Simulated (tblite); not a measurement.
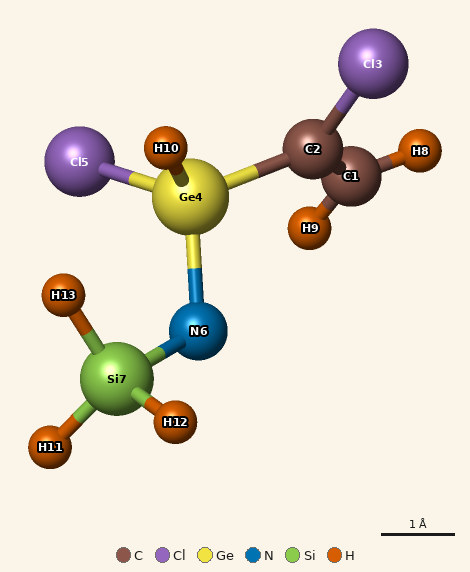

C2H6Cl2GeNSi (multiplicity 2), before the relaxation. A ball-and-stick model, seen from a free direction.

Method: tblite, GFN2-xTB geometry optimisation, gas phase.

```xyz
13

C     2.5983    0.7980   -0.1089
C     1.9085   -0.3412   -0.1690
Cl    2.6444   -1.7917   -0.8454
Ge    0.1214   -0.4924    0.5011
Cl    0.1269    0.0418    2.6216
N    -0.9278    0.7518   -0.3789
Si   -2.6373    0.2347   -0.4464
H     3.6071    0.9202   -0.4736
H     2.0842    1.6422    0.3318
H    -0.3569   -1.9491    0.3293
H    -3.4924    1.2271    0.1790
H    -2.9751   -0.0090   -1.8518
H    -2.7057   -1.0320    0.2935
```

Question: Where does the relaxation end?

Answer: After 92 geometry steps the energy has fallen by 0.573 eV. N6 moves most after the best rigid fit: 1.60 Å. By element the largest moves are N 1.60 Å, H 1.38 Å, Ge 0.66 Å, C 0.50 Å, Cl 0.36 Å, Si 0.25 Å. Among the contacts that change: Ge4–N6 1.850 → 1.754 Å, N6–Si7 1.787 → 1.692 Å, C2–Ge4 1.915 → 2.006 Å, Ge4–Cl5 2.187 → 2.117 Å. Bond angles that change, for instance: Ge4–N6–Si7 111.5° → 148.1°, N6–Ge4–H10 114.0° → 108.6°, Cl3–C2–Ge4 117.3° → 112.0°. Among other motions, groups turn about N6–Si7 by about 145°, Ge4–N6 by about 140°, C2–Ge4 by about 20°.

The structure at the end:

```xyz
13

C     2.1453    0.9522   -0.2666
C     1.7636   -0.3077   -0.1957
Cl    2.5179   -1.5556   -1.0844
Ge    0.2378   -0.9905    0.9131
Cl    0.2814    0.0624    2.7493
N    -1.2659   -0.7548    0.0420
Si   -2.4295    0.3213   -0.5507
H     2.9739    1.2841   -0.8726
H     1.6282    1.6970    0.3160
H     0.4323   -2.4699    1.1475
H    -2.4472    1.6174    0.1426
H    -2.1327    0.5208   -1.9780
H    -3.7096   -0.3762   -0.3805
```

After the run, drawn alike:

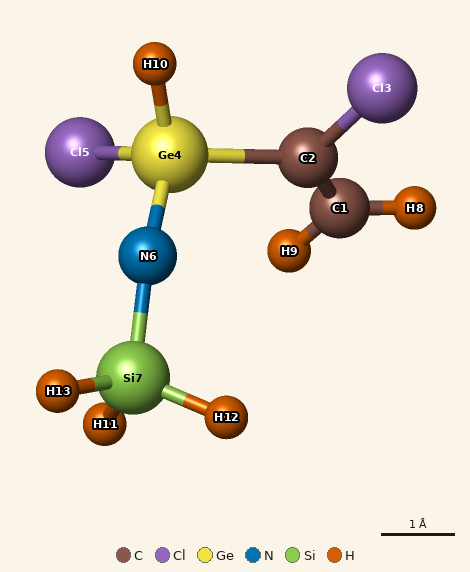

Time and hardware: the GFN2-xTB geometry optimisation behind this (13 atoms in its input) needed 0.97 s (wall time) on one thread of Arm Neoverse V1, with a peak memory of 0.18 GiB. The host was shared with other jobs.
